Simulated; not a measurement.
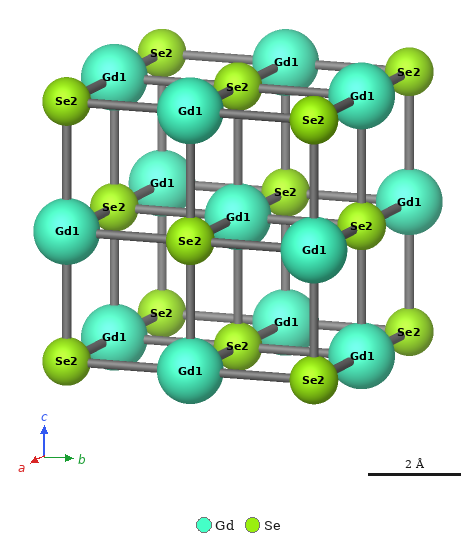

Figure 1. The structure (ball-and-stick view of the cell 4 times as large as that of the calculation, set on its symmetry axes, seen slightly off an axis; atoms are numbered from 1 in the order of the input). An atom can appear more than once, as a periodic image.

## GdSe: single-point calculation

The run: single-point calculation of GdSe (Fm-3m, 2 atoms in the cell). Method and program: DFT PBEsol, scalar-relativistic, plane waves, PAW, spin-polarised.

The structure was built on a prototype by a generator; it need not be a known phase. Figures and captions count atoms from 1; the log counts them from 0 in places.

**Input file**
```yaml
crystal:
  lattice:
    - [0.0, 2.89508681, 2.89508681]
    - [2.89508681, 0.0, 2.89508681]
    - [2.89508681, 2.89508681, 0.0]
  atoms:
    - { symbol: Gd, position: [0.5, 0.5, 0.5], spin: 7.0 }
    - { symbol: Se, position: [0.0, 0.0, 0.0] }
basis:
  ecutwfc: 420
kpoints:
  mp_grid: { grid: [6, 6, 6] }
hamiltonian:
  xc: pbesol
scf:
  occupations: { method: gaussian, width: 0.1 }
  lower_state_search: "off"
output:
  forces: true
  stress: true
  eigenvalues: true
  populations: true
  hubbard: { sites: [{ species: Gd, l: f }] }
magnetization:
  spin_polarized: true
```

Command:
```bash
dft run input.yaml --threads 8 --pin off --max-ram 14336MiB --backend cpu --events-out ev --progress --plain --runs-dir out
```

**Output**
```
Gd: projections on atomic orbitals take those of the free atom [Kr 4d10] 4f7 5s2 5p6 5d1 6s2, of charge +0.00 (hamiltonian.pseudopotentials.projection_atoms); the dataset's partial waves leave at most 2.5e-4 of an orbital's norm unspanned inside its sphere
Engine: dft, aarch64-unknown-linux-gnu
Pseudopotentials: kind: paw
Pseudopotential: Gd, paw, valence charge 18, recommended cutoff 420 eV (normal), Gd.paw
Pseudopotential: Se, paw, valence charge 16, recommended cutoff 420 eV (normal), Se.paw
Functional definition: PBEsol
  exchange = pbesol_x
  correlation = pbesol_c
Crystal: 2 atoms, lattice volume = 48.531 Å³
Basis set: ecut = 420 eV, 941 PW (Γ), exchange–correlation on 60×60×60 points (8 copies of the dense FFT grid, shifted against one another)
Bands: 25, of which v1, the nominal top of the filled ones, is band 17 counted from 1 (16 counted from 0)
Symmetry: 48 space group operations
Space group: Fm-3m (ITA 225), of the structure as read, at distance tolerance 3.6e-5 Å
Magnetic group: BNS 225.116 (UNI 1618), of the structure as read, at distance tolerance 3.6e-5 Å
k-points: 16 of 216
Non-local potential: Gd, projectors of the file, l = 0: 3, l = 1: 2, l = 2: 2, l = 3: 3
Non-local potential: Se, projectors of the file, l = 0: 2, l = 1: 2, l = 2: 3, l = 3: 1
PAW form: soft (Blöchl's): semilocal exchange-correlation on the pseudo side does not see the compensation charge
PAW frozen core: Gd, regenerated for the run's functional, and the local potential with it (the file was generated under x = pbe(κ = 0.804, μ = 0.2195149727645171), c = pbe(β = 0.06672455060314922))
PAW frozen core: Se, regenerated for the run's functional, and the local potential with it (the file was generated under x = pbe(κ = 0.804, μ = 0.2195149727645171), c = pbe(β = 0.06672455060314922))
PAW one-centre angular grid: Gd, 590 points (default); XC on 64 Gauss nodes
PAW one-centre angular grid: Se, 590 points (default); XC on 64 Gauss nodes
Initial density: superposition of atomic densities (chi_scale 0.1, normalization cell, long waves kept (reshape's long-wave potential 0.00 eV rms))
Starting moments: Σ|m| = 7 μB on 1 of 2 sites
Initial wavefunctions: pseudopotential atomic-orbital guess
Functional: x = pbesol(κ = 0.804, μ = 0.12345679012345678), c = pbesol(β = 0.046)
SCF iter   1: F=—  HF=-14657.650944 eV  |F-HF|=—  |Δ(HF+E_count)|=         —  Δρ=2.18e-1 (↑2.18e-1 ↓1.49e-1)  dr2=6.41e1  dr2_m=3.65e0  M=5.055 μB ∫|m|=5.059 μB  β_m=0.07  ethr=3.10e-3  ⟨swp⟩=5.2  Hψ=3062  notcnv=0
Mixer restart at iter 1: flushing history
preconditioner: auto → Kerker (q_TF=auto, 2.571 Å⁻¹)  [metal: Δε(μ)=0.003 eV  Ē_g=11.394 eV  σ=0.100 eV  W_gap=0.02  n_scr=14 (ndim 8)  ℏωp=25.0 eV  f_vac=0.000  D(μ)=23.76/eV (n_scr^D=700)]
spin=Collinear: Kerker preconditioning applied to the charge; magnetization (m = ρ↑ − ρ↓) channel mixes plain (no charge-response kernel on spin).
SCF iter   2: F=—  HF=-14655.187880 eV  |F-HF|=—  |Δ(HF+E_count)|=    2.46e0  Δρ=1.93e-1 (↑1.93e-1 ↓1.26e-1)  dr2=9.07e0  dr2_m=1.05e1  M=6.069 μB ∫|m|=6.267 μB  β_m=0.92  ethr=3.10e-3  ⟨swp⟩=3.2  Hψ=1705  notcnv=0  defer=51
Mixer restart at iter 2: flushing history
preconditioner: auto → none  [insulator: Δε(μ)=0.754 eV  Ē_g=11.279 eV  σ=0.100 eV  W_gap=0.50  n_scr=14 (ndim 8)  ℏωp=25.0 eV  f_vac=0.000  D(μ)=17.78/eV (n_scr^D=458)  ε∞_Penn≈5.9]
SCF iter   3: F=—  HF=-14654.858284 eV  |F-HF|=—  |Δ(HF+E_count)|=   3.30e-1  Δρ=1.41e-1 (↑3.31e-2 ↓1.41e-1)  dr2=5.03e0  dr2_m=3.17e0  M=7.055 μB ∫|m|=7.146 μB  β_m=0.40  ethr=3.10e-3  ⟨swp⟩=3.8  Hψ=1863  notcnv=0  defer=35
Mixer restart at iter 3: flushing history
SCF iter   4: F=—  HF=-14653.337744 eV  |F-HF|=—  |Δ(HF+E_count)|=    1.52e0  Δρ=8.62e-2 (↑3.32e-2 ↓8.62e-2)  dr2=1.12e0  dr2_m=1.50e0  M=6.975 μB ∫|m|=7.074 μB  β_m=1.00  ethr=3.10e-3  ⟨swp⟩=3.9  Hψ=1799  notcnv=0  defer=31
Mixer restart at iter 4: flushing history
SCF iter   5: F=—  HF=-14653.631154 eV  |F-HF|=—  |Δ(HF+E_count)|=   2.93e-1  Δρ=6.54e-2 (↑1.21e-2 ↓6.54e-2)  dr2=2.48e0  dr2_m=4.64e-1  M=6.212 μB ∫|m|=6.320 μB  β_m=0.17  ethr=3.10e-3  ⟨swp⟩=3.4  Hψ=1668  notcnv=0  defer=44
Mixer restart at iter 5: flushing history
SCF iter   6: F=—  HF=-14654.232562 eV  |F-HF|=—  |Δ(HF+E_count)|=   6.01e-1  Δρ=3.15e-2 (↑1.40e-2 ↓3.15e-2)  dr2=7.37e-1  dr2_m=4.07e-2  M=6.966 μB ∫|m|=7.044 μB  β_m=0.27  ethr=3.10e-3  ⟨swp⟩=2.9  Hψ=1510  notcnv=0  defer=33
Mixer restart at iter 6: flushing history
SCF iter   7: F=—  HF=-14654.395925 eV  |F-HF|=—  |Δ(HF+E_count)|=   1.63e-1  Δρ=1.50e-2 (↑1.12e-2 ↓1.50e-2)  dr2=2.06e-1  dr2_m=2.55e-3  M=6.824 μB ∫|m|=6.914 μB  β_m=0.64  ethr=2.17e-3  ⟨swp⟩=2.0  Hψ=1172  notcnv=0  defer=38
Mixer restart at iter 7: flushing history
SCF iter   8: F=—  HF=-14654.938783 eV  |F-HF|=—  |Δ(HF+E_count)|=   5.43e-1  Δρ=8.53e-3 (↑6.96e-3 ↓8.53e-3)  dr2=3.86e-2  dr2_m=1.47e-2  M=6.668 μB ∫|m|=6.766 μB  β_m=0.30  ethr=6.05e-4  ⟨swp⟩=2.4  Hψ=1286  notcnv=0  defer=40
SCF iter   9: F=—  HF=-14655.494097 eV  |F-HF|=—  |Δ(HF+E_count)|=   5.55e-1  Δρ=1.15e-2 (↑6.10e-3 ↓1.15e-2)  dr2=9.83e-2  dr2_m=4.56e-3  M=6.823 μB ∫|m|=6.903 μB  β_m=1.00  ethr=1.14e-4  ⟨swp⟩=2.3  Hψ=1536  notcnv=0  defer=37
SCF iter  10: F=—  HF=-14655.752361 eV  |F-HF|=—  |Δ(HF+E_count)|=   2.58e-1  Δρ=3.63e-3 (↑3.63e-3 ↓2.52e-3)  dr2=1.37e-2  dr2_m=1.99e-4  M=6.797 μB ∫|m|=6.879 μB  β_m=0.30  ethr=1.14e-4  ⟨swp⟩=2.1  Hψ=1416  notcnv=0  defer=32
SCF iter  11: F=—  HF=-14655.902661 eV  |F-HF|=—  |Δ(HF+E_count)|=   1.50e-1  Δρ=3.21e-3 (↑2.67e-3 ↓3.21e-3)  dr2=1.34e-2  dr2_m=6.31e-5  M=6.819 μB ∫|m|=6.896 μB  β_m=1.00  ethr=4.04e-5  ⟨swp⟩=2.4  Hψ=1373  notcnv=0  defer=32
SCF iter  12: F=—  HF=-14655.976573 eV  |F-HF|=—  |Δ(HF+E_count)|=   7.39e-2  Δρ=3.08e-3 (↑7.63e-4 ↓3.08e-3)  dr2=3.41e-3  dr2_m=1.53e-3  M=6.770 μB ∫|m|=6.856 μB  β_m=0.30  ethr=3.95e-5  ⟨swp⟩=2.1  Hψ=1153  notcnv=0  defer=32
SCF iter  13: F=—  HF=-14656.016514 eV  |F-HF|=—  |Δ(HF+E_count)|=   3.99e-2  Δρ=9.31e-4 (↑9.31e-4 ↓8.27e-4)  dr2=9.21e-5  dr2_m=3.25e-4  M=6.797 μB ∫|m|=6.876 μB  β_m=1.00  ethr=1.00e-5  ⟨swp⟩=2.0  Hψ=1172  notcnv=0  defer=32
SCF iter  14: F=—  HF=-14656.034860 eV  |F-HF|=—  |Δ(HF+E_count)|=   1.83e-2  Δρ=6.92e-4 (↑3.83e-4 ↓6.92e-4)  dr2=4.74e-5  dr2_m=1.28e-4  M=6.807 μB ∫|m|=6.883 μB  β_m=1.00  ethr=2.71e-7  ⟨swp⟩=2.0  Hψ=1190  notcnv=0  defer=33
SCF iter  15: F=—  HF=-14656.043538 eV  |F-HF|=—  |Δ(HF+E_count)|=   8.68e-3  Δρ=6.11e-4 (↑1.39e-4 ↓6.11e-4)  dr2=2.19e-4  dr2_m=3.37e-5  M=6.815 μB ∫|m|=6.890 μB  β_m=0.30  ethr=1.39e-7  ⟨swp⟩=2.0  Hψ=1155  notcnv=0  defer=33
Mixer restart at iter 15: flushing history
spin-set hold released at iteration 15 (site moments' squared step at or under half its running peak, from the soft ceiling on): the magnetisation degrees of freedom join the quasi-Newton model from the next iteration; the mixer history was flushed
SCF iter  16: F=—  HF=-14656.048683 eV  |F-HF|=—  |Δ(HF+E_count)|=   5.14e-3  Δρ=2.91e-4 (↑1.10e-4 ↓2.91e-4)  dr2=7.52e-5  dr2_m=4.41e-6  M=6.808 μB ∫|m|=6.884 μB  β_m=0.62  ethr=1.39e-7  ⟨swp⟩=2.3  Hψ=1189  notcnv=0  defer=33
SCF iter  17: F=—  HF=-14656.061809 eV  |F-HF|=—  |Δ(HF+E_count)|=   1.31e-2  Δρ=8.52e-3 (↑2.01e-3 ↓8.52e-3)  dr2=4.66e-2  dr2_m=5.97e-3  M=6.909 μB ∫|m|=6.964 μB  β_m=0.38  ethr=1.39e-7  ⟨swp⟩=3.6  Hψ=1903  notcnv=0  defer=33  recentre
SCF iter  18: F=—  HF=-14656.053955 eV  |F-HF|=—  |Δ(HF+E_count)|=   7.85e-3  Δρ=7.02e-4 (↑1.53e-4 ↓7.02e-4)  dr2=1.79e-4  dr2_m=6.44e-5  M=6.827 μB ∫|m|=6.898 μB  β_m=0.69  ethr=1.39e-7  ⟨swp⟩=3.3  Hψ=1909  notcnv=0  defer=32
SCF iter  19: F=—  HF=-14656.053951 eV  |F-HF|=—  |Δ(HF+E_count)|=   4.49e-6  Δρ=3.60e-4 (↑7.97e-5 ↓3.60e-4)  dr2=5.98e-5  dr2_m=1.42e-5  M=6.826 μB ∫|m|=6.897 μB  β_m=0.82  ethr=1.39e-7  ⟨swp⟩=1.7  Hψ=849  notcnv=0  defer=32
SCF iter  20: F=—  HF=-14656.053945 eV  |F-HF|=—  |Δ(HF+E_count)|=   5.23e-6  Δρ=2.03e-5 (↑1.40e-5 ↓2.03e-5)  dr2=3.05e-7  dr2_m=5.37e-8  M=6.824 μB ∫|m|=6.896 μB  β_m=0.71  ethr=1.39e-7  ⟨swp⟩=1.8  Hψ=1015  notcnv=0  defer=32
SCF iter  21: F=-14656.053945 eV  HF=-14656.053945 eV  |F-HF|=1.30e-8  |Δ(HF+E_count)|=   3.83e-8  Δρ=9.52e-6 (↑4.83e-6 ↓9.52e-6)  dr2=4.79e-8  dr2_m=1.47e-8  M=6.824 μB ∫|m|=6.896 μB  ethr=2.94e-10  ⟨swp⟩=7.7  Hψ=4372  notcnv=0
SCF 1 converged in 21 iterations: F = -14656.053945 eV  dr2 = 4.79e-8
  greatest PAW one-centre occupation: 1.000 electrons in one spin orbital (limit 2), on the Se atom at site 1 (counted from 0), in its partial waves of l = 2
```

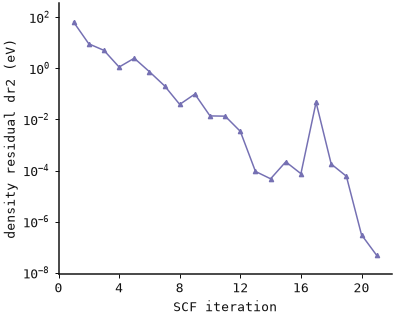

Figure 2. Convergence of the self-consistent field: density residual dr2 against the SCF iteration. The residual falls unevenly and jumps up by a factor of two or more 4 times on the way down.

```
SCF converged after 21 iterations
Magnetization: 6.8240 μB (20.4120 up, 13.5880 down)
Absolute magnetization: 6.8938 μB (∫|ρ↑−ρ↓|, with the PAW one-centre terms)
Spin contamination: 0.0644 ħ² per cell (⟨S²⟩ above its minimum at these occupations)
Per-site moments (μB) at R_I (Å): [(6.780607957784464, 1.194223309125), (-0.028242302057765335, 1.194223309125)]
Free energy (F): -14656.053945 eV
Harris-Foulkes:  -14656.053945 eV  (|F-HF|=1.30e-8)
Internal energy: -14656.041692 eV  (E = F + TS)
E sigma→0 (E₀):  -14656.047819 eV
Entropy (-TS):   -0.012254 eV (-6.127 meV/atom)
Fermi energy:    13.970847 eV
--- Per-component energies (eV) ---
  E_band       = -319.811461
  E_kinetic    = 521.743158
  E_local      = -4185.557231  (includes V_loc(G=0)·N_el)
  E_nonlocal   = -293.739743
  E_hartree    = 1940.547822
  E_xc         = -335.313135
  E_vxc        = -351.129844  (∫ρ·V_xc dr)
  E_paw        = -8218.270335  (= ΣΔE_a)
  E_vpaw       = 107.775375  (= ΣTr[D̂ρ^β])
  E_aug_tail   = -0.000606  (compensation charges beyond the density's cutoff)
  E_ewald      = -4087.121243
  E_core_change = 1.669621  (= ΣΔE_core)
  E_smearing   = -0.012254  (= −TS)
  E_closure    = -0.000000  (closes the sum)
  Σ components = -14656.053945   (vs F -14656.053945, Δ=0.00e0)
--- Forces (eV/Å), atoms counted from 1 ---
  atom   1  Gd     0.00000000    -0.00000000    -0.00000000
  atom   2  Se    -0.00000000    -0.00000000    -0.00000000
  max |Σ_I F_I| component: 8.04e-29 eV/Å
--- Stress (GPa, compression-positive) ---
       -1.304163       0.000000       0.000000
        0.000000      -1.304163       0.000000
        0.000000      -0.000000      -1.304163
  P = ⅓ Tr σ = -1.3042 GPa (-13.042 kbar)
--- Band table (eV; the first three rows and the last of 32) ---
  k-point 0 ↑: bands = ["-34.7962", "-34.7962", "-34.7851", "-34.7851", "-34.7851", "-31.4151", "-8.8694", "-8.8694", "-8.8694", "-0.8634", "9.1052", "9.1052", "9.1052", "9.3882", "9.4324", "9.4324", "9.4324", "11.6569", "11.6569", "11.6569", "13.8840", "13.8840", "13.8840", "14.7054", "14.7227"]
  k-point 1 ↑: bands = ["-34.7962", "-34.7962", "-34.7851", "-34.7850", "-34.7850", "-31.4116", "-8.9606", "-8.8747", "-8.8747", "-0.6047", "8.9241", "9.1145", "9.1145", "9.3971", "9.4144", "9.4144", "9.4331", "10.3430", "10.8443", "10.8443", "14.1570", "14.3907", "14.3907", "16.0171", "16.0171"]
  k-point 2 ↑: bands = ["-34.7962", "-34.7962", "-34.7850", "-34.7850", "-34.7850", "-31.4048", "-9.1332", "-8.8851", "-8.8851", "-0.0535", "7.9958", "9.1597", "9.1597", "9.3832", "9.3832", "9.4101", "9.4346", "9.5316", "9.8698", "9.8698", "14.8683", "15.5876", "15.5876", "17.9149", "18.4189"]
  k-point 15 ↓: bands = ["-34.8020", "-34.8014", "-34.7908", "-34.7906", "-34.7905", "-28.4153", "-6.9814", "-6.8811", "-6.8679", "-0.1087", "9.4191", "9.4340", "9.8644", "13.5661", "14.2669", "14.3619", "14.3827", "14.3942", "14.4329", "14.5313", "14.9846", "17.0806", "17.1099", "18.1999", "18.5860"]
--- Löwdin populations: 2 sites ---
  site symbol       q [e]    m [muB]
     0     Gd     17.7721     6.8651
     1     Se     16.1621    -0.0280
  spilling = 0.001936 (of n_electrons = 34.000000)
--- Occupation matrices: 1 shell (Löwdin-built; ε = 2.00e-2, provisional) ---
  Gd0 f_4F: site group Oh (m-3m)
  Gd0 f_4F up     Tr n = 6.9916  λ = 0.998 0.998 0.998 0.999 0.999 0.999 1.000  [7× z3 0.14 (T1u 0.43) T1u(0.43)]
  Gd0 f_4F dn     Tr n = 0.2583  λ = 0.019 0.019 0.019 0.048 0.048 0.048 0.058  [3× z(x2-y2) 0.33 (T2u 1.00) T2u(1.00) | 4× z3 0.25 (T1u 0.75) T1u(0.75)]
  Tr n, λ and their labels are of the run-group-symmetrised matrices; stabiliser: 48 of 96 elements of G0×{1,Θ} (closed), max defect 3.8e-15 at τ = 4.2e-3
```

**File populations.tsv**
```
# site	symbol	l	j	q_up	q_dn
# orbitals = lowdin
# n_electrons = 34.000000
# spilling = 0.001936
# projection_atom_Gd: [Kr 4d10] 4f7 5s2 5p6 5d1 6s2
0	Gd	0_5S	-	0.988883	0.990748
0	Gd	0_6S	-	0.201513	0.193471
0	Gd	1_5P	-	2.993912	2.988543
0	Gd	2_5D	-	1.142661	1.022476
0	Gd	3_4F	-	6.991619	0.258279
1	Se	0_4S	-	0.819881	0.822145
1	Se	1_4P	-	2.247204	2.272997
1	Se	2_3D	-	4.999929	4.999919
```

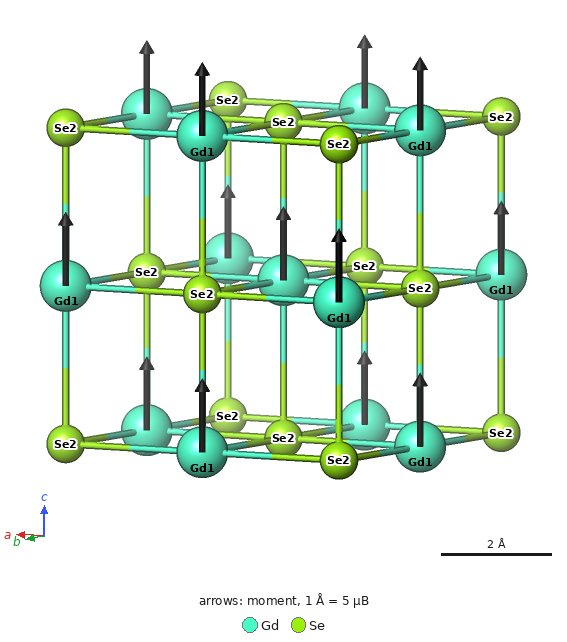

Figure 3. Magnetic moments of the sites as black arrows (ball-and-stick view of the cell 4 times as large as that of the calculation, set on its symmetry axes, seen at an oblique angle; atoms are numbered from 1 in the order of the input); small moments hardly show. The run is collinear, so the axis drawn is arbitrary. Site moments: Gd1 (6.78 μB). They are counted near the atoms and needn't add up to the moment of the cell.

**Summary**

- outcome: converged
- space group (tolerance 0.01 Å): Fm-3m (225)
- electrons treated: 34
- free energy: −14656.0539 eV
- Fermi energy: 13.971 eV
- gap on the k-point mesh: none (metallic)
- net moment of the cell: 6.82 μB
- integrated absolute moment: 6.89 μB
- pressure: −1.30 GPa
- largest force (length of the vector): under 0.001 eV/Å
- hardware: 8 threads of Arm Neoverse V1, 24 GiB of memory available, shared host
- wall time: 1.3 s (CPU time 7 s)
- peak memory: 0.39 GiB

**Remarks**

The electronic state found may not be the lowest one.
